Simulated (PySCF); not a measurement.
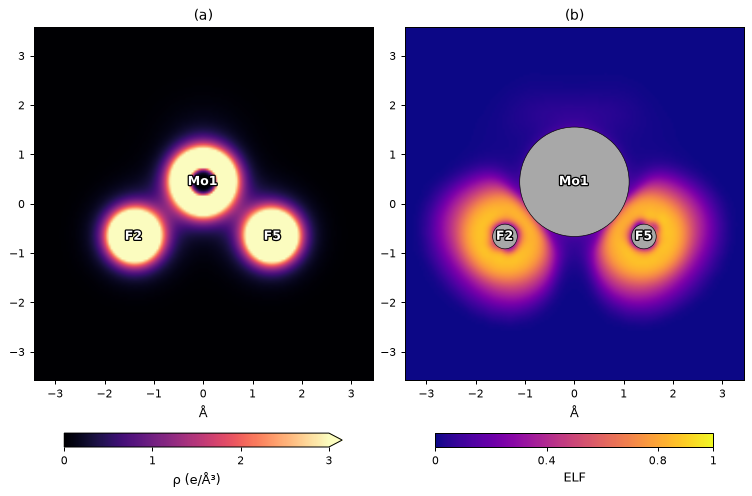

The picture shows: F4Mo (charge +1, doublet). (a) electron density; (b) ELF on the plane of atoms F2, Mo1 and F5. Grey discs cover the atomic cores in the ELF map.

Geometry: BP86-D3(BJ)/def2-SVP; core potentials replace the inner electrons of Mo.

These are results of DFT single point, gas phase, functional B3LYP in PySCF, not measurements.

```
atom    x (Å)    y (Å)    z (Å)
  Mo   0.0026   0.0030  -0.0215
   F   0.4657  -0.2285   1.6941
   F   1.5734   0.2881  -0.8365
   F  -1.0176   1.3773  -0.5533
   F  -1.0139  -1.4293  -0.3787
```

Q: What do the fields say about this system?

A:
- The section cuts through Mo and F sites.
- Mo–F (1.79 Å): the density is about 1.3 e/Å³ at the midpoint; the ELF peaks at about 0.80 in the valence shell of F, 0.5 Å from its nucleus, and drops to about 0.25 between the two atoms.

Time and hardware: the PySCF run behind this (5 atoms in its input) took 42 s on one thread of Intel Xeon Platinum 8259CL, with a peak memory of 0.49 GiB. The host was shared with other jobs, which can slow a run.
